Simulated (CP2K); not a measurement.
# MgNH2Br (SMILES [NH2][Mg][Br]) at GFN2-xTB

What is the vertical electron affinity of MgNH2Br at GFN2-xTB? Input form: an ASE script.

The results are computed with CP2K 2026.2.

3 further runs of the same task are left out: 1 that didn't finish, 2 set aside as unsound or not needed.

## 1. The system as given

The species is MgNH2Br (5 atoms), meant as a singlet with charge 0. SMILES: `[NH2][Mg][Br]`. The shape is that of a PBE0-D4/def2-TZVP optimisation.

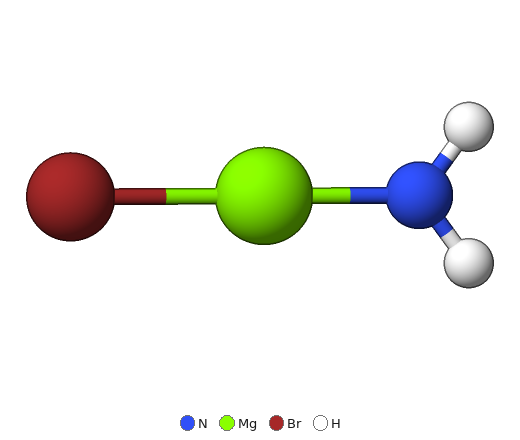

The structure, seen from a chosen angle (nitrogen blue, magnesium green, bromine red, hydrogen white).

## 2. Energy and gradient at GFN2-xTB

job.py reads:

```python
import numpy as np
from ase import Atoms
from ase.calculators.cp2k import CP2K

atoms = Atoms(['N', 'Mg', 'Br', 'H', 'H'],
              positions=[(-0.675800, 0.563400, -0.396600),
                         (0.639200, -0.544700, 0.347500),
                         (2.277500, -1.925300, 1.274200),
                         (-0.864100, 1.521100, -0.142000),
                         (-1.327000, 0.311800, -1.124600)])
atoms.set_cell([19.6, 19.4, 18.4])
atoms.center()
template = """
&FORCE_EVAL
   METHOD Quickstep
   &DFT
      &QS
         METHOD XTB
         EPS_DEFAULT 1.0E-10
         &XTB
            GFN_TYPE TBLITE
            &TBLITE
               METHOD GFN2
            &END TBLITE
            CHECK_ATOMIC_CHARGES F
         &END XTB
      &END QS
      &POISSON
         PERIODIC NONE
         POISSON_SOLVER ANALYTIC
      &END POISSON
      &SCF
         SCF_GUESS ATOMIC
         EPS_SCF 1.0E-07
         MAX_SCF 150
         ADDED_MOS 8
         &DIAGONALIZATION
            ALGORITHM STANDARD
         &END DIAGONALIZATION
         &MIXING
            METHOD DIRECT_P_MIXING
            ALPHA 0.4
         &END MIXING
         &SMEAR ON
            METHOD FERMI_DIRAC
            ELECTRONIC_TEMPERATURE [K] 300
         &END SMEAR
      &END SCF
      &PRINT
         &MOMENTS
            PERIODIC F
            REFERENCE COM
            MAX_MOMENT 1
         &END MOMENTS
         &MO ON
            ENERGIES T
            OCCUPATION_NUMBERS T
            NDIGITS 6
            &EACH
               QS_SCF 0
            &END EACH
            ADD_LAST NUMERIC
         &END MO
         &HIRSHFELD OFF
         &END HIRSHFELD
      &END PRINT
   &END DFT
   &SUBSYS
   &END SUBSYS
&END FORCE_EVAL
"""
cp2k = CP2K(command="cp2k.psmp -s", label="job", inp=template, basis_set=None, basis_set_file=None, potential_file=None, pseudo_potential=None, xc=None, cutoff=None, max_scf=None, charge=None, uks=False,
            force_eval_method=None, print_level="LOW", poisson_solver=None, stress_tensor=False)
atoms.calc = cp2k
e = atoms.get_potential_energy()
f = atoms.get_forces()
print(f"energy = {e:.6f} eV")
print("forces (eV/angstrom):")
for s, v in zip(atoms.get_chemical_symbols(), f):
    print(f"{s:2s} {v[0]:10.5f} {v[1]:10.5f} {v[2]:10.5f}")
```

The run is started by

```sh
$ OMP_NUM_THREADS=1 python job.py
```

The log of the run:

```text
energy = -234.010130 eV
forces (eV/angstrom):
N     0.12116   -0.09952    0.06853
Mg   -0.21790    0.18339   -0.12292
Br    0.02279   -0.01917    0.01284
H     0.01505   -0.09145   -0.02659
H     0.05890    0.02676    0.06815
```

job.out:

```text
CP2K| version string:                                       CP2K version 2026.2
 CP2K| Input file name                                                   job.inp

[... 19 lines left out ...]
 *** WARNING in qs_kind_types.F:2330 :: Information provided in the input ***
[... 65 lines left out ...]
  Step     Update method      Time    Convergence         Total energy    Change
[... 29 lines left out ...]
  Repulsive potential energy:                                   0.05058303986833
[... 2 lines left out ...]
  Non-self consistent dispersion energy:                       -0.00000019880331
[... 4 lines left out ...]
  Total energy:                                                -8.59971441568167
[... 3 lines left out ...]
 TB_DIPOLE| Ref. Point [Bohr]      20.54218818      16.23929502      18.86974591
[... 2 lines left out ...]
 TB_DIPOLE| Derivative [a.u.]       0.00000000       0.00000000       0.00000000
[... 38 lines left out ...]
 -------------------------------------------------------------------------------
```

It took 1.4 s on 1 thread of Arm Neoverse N1, shared host; peak memory 0.14 GiB.

## 3. The doublet anion

cp2k_ase.py reads:

```python
import numpy as np
from ase import Atoms
from ase.calculators.cp2k import CP2K

atoms = Atoms(['N', 'Mg', 'Br', 'H', 'H'],
              positions=[(-0.675800, 0.563400, -0.396600),
                         (0.639200, -0.544700, 0.347500),
                         (2.277500, -1.925300, 1.274200),
                         (-0.864100, 1.521100, -0.142000),
                         (-1.327000, 0.311800, -1.124600)])
atoms.set_cell([19.6, 19.4, 18.4])
atoms.center()
inp = """
&FORCE_EVAL
   METHOD QUICKSTEP
   &DFT
      CHARGE -1
      MULTIPLICITY 2
      UNRESTRICTED_KOHN_SHAM T
      &QS
         METHOD XTB
         EPS_DEFAULT 1.0E-10
         &XTB
            GFN_TYPE TBLITE
            &TBLITE
               METHOD GFN2
            &END TBLITE
            CHECK_ATOMIC_CHARGES F
         &END XTB
      &END QS
      &POISSON
         PERIODIC NONE
         POISSON_SOLVER ANALYTIC
      &END POISSON
      &SCF
         SCF_GUESS ATOMIC
         EPS_SCF 1.0E-07
         MAX_SCF 150
         ADDED_MOS 2
         &DIAGONALIZATION
            ALGORITHM STANDARD
         &END DIAGONALIZATION
         &MIXING
            METHOD DIRECT_P_MIXING
            ALPHA 0.4
         &END MIXING
         &SMEAR ON
            METHOD FERMI_DIRAC
            ELECTRONIC_TEMPERATURE [K] 300
         &END SMEAR
      &END SCF
      # extra output
      &PRINT
         &MOMENTS
            PERIODIC F
            REFERENCE COM
            MAX_MOMENT 1
         &END MOMENTS
         &MO ON
            ENERGIES T
            OCCUPATION_NUMBERS T
            NDIGITS 6
            &EACH
               QS_SCF 0
            &END EACH
            ADD_LAST NUMERIC
         &END MO
         &HIRSHFELD OFF
         &END HIRSHFELD
      &END PRINT
   &END DFT
   # atoms, cell and kinds
   &SUBSYS
   &END SUBSYS
&END FORCE_EVAL
"""
calculator = CP2K(command="cp2k.psmp -s", label="gas", inp=inp, basis_set=None, basis_set_file=None, potential_file=None, pseudo_potential=None, xc=None, cutoff=None, max_scf=None, charge=None, uks=False,
            force_eval_method=None, print_level="LOW", poisson_solver=None, stress_tensor=False)
atoms.calc = calculator
print("E / eV:", round(atoms.get_potential_energy(), 6))
forces = atoms.get_forces()
print(np.array2string(forces, precision=5, suppress_small=True))
print("largest force / (eV/A): %.4f" % np.linalg.norm(forces, axis=1).max())
```

The run is started by

```sh
$ OMP_NUM_THREADS=1 python cp2k_ase.py
```

The log of the run:

```text
E / eV: -239.088927
[[ 0.27893 -0.23249  0.15789]
 [-1.00699  0.84865 -0.56966]
 [ 1.29284 -1.08947  0.73132]
 [-0.24191  0.34064 -0.07464]
 [-0.32287  0.13266 -0.24491]]
largest force / (eV/A): 1.8421
```

gas.out:

```text
CP2K| version string:                                       CP2K version 2026.2
 CP2K| Input file name                                                   gas.inp

[... 19 lines left out ...]
 *** WARNING in qs_kind_types.F:2330 :: Information provided in the input ***
[... 73 lines left out ...]
  Step     Update method      Time    Convergence         Total energy    Change
[... 24 lines left out ...]
  Repulsive potential energy:                                   0.05058303986833
[... 2 lines left out ...]
  Non-self consistent dispersion energy:                       -0.00000019880331
[... 4 lines left out ...]
  Total energy:                                                -8.78635679431776
[... 3 lines left out ...]
 TB_DIPOLE| Ref. Point [Bohr]      20.54218818      16.23929502      18.86974591
[... 2 lines left out ...]
 TB_DIPOLE| Derivative [a.u.]       0.00000000       0.00000000       0.00000000
[... 49 lines left out ...]
 -------------------------------------------------------------------------------
```

It took 1.4 s on 1 thread of Arm Neoverse N1, shared host; peak memory 0.14 GiB.

## 4. Summary of results

Level: GFN2-xTB.

| quantity | value |
| --- | --- |
| singlet MgNH2Br: total energy | -8.59971 Eh |
| singlet MgNH2Br: dipole moment (from atomic charges alone) | 2.00 D |
| singlet MgNH2Br: HOMO energy | -9.62 eV |
| singlet MgNH2Br: LUMO energy | -8.09 eV |
| singlet MgNH2Br: HOMO–LUMO gap | 1.53 eV |
| doublet anion: total energy | -8.78636 Eh |
| doublet anion: HOMO energy (highest over α and β) | -2.05 eV |
| doublet anion: LUMO energy (lowest over α and β) | -1.53 eV |
| vertical electron affinity (to the doublet anion) | 5.079 eV |

In words: At fixed nuclei the extra electron is bound by 5.08 eV (490 kJ/mol). A minimal valence basis can't be trusted even for the sign of an electron affinity. xTB total energies overstate such differences by several eV unless an empirical shift is taken off; none is applied here. The dipole (singlet MgNH2Br) comes from point charges on the atoms alone, without atomic dipoles, so it is partial.
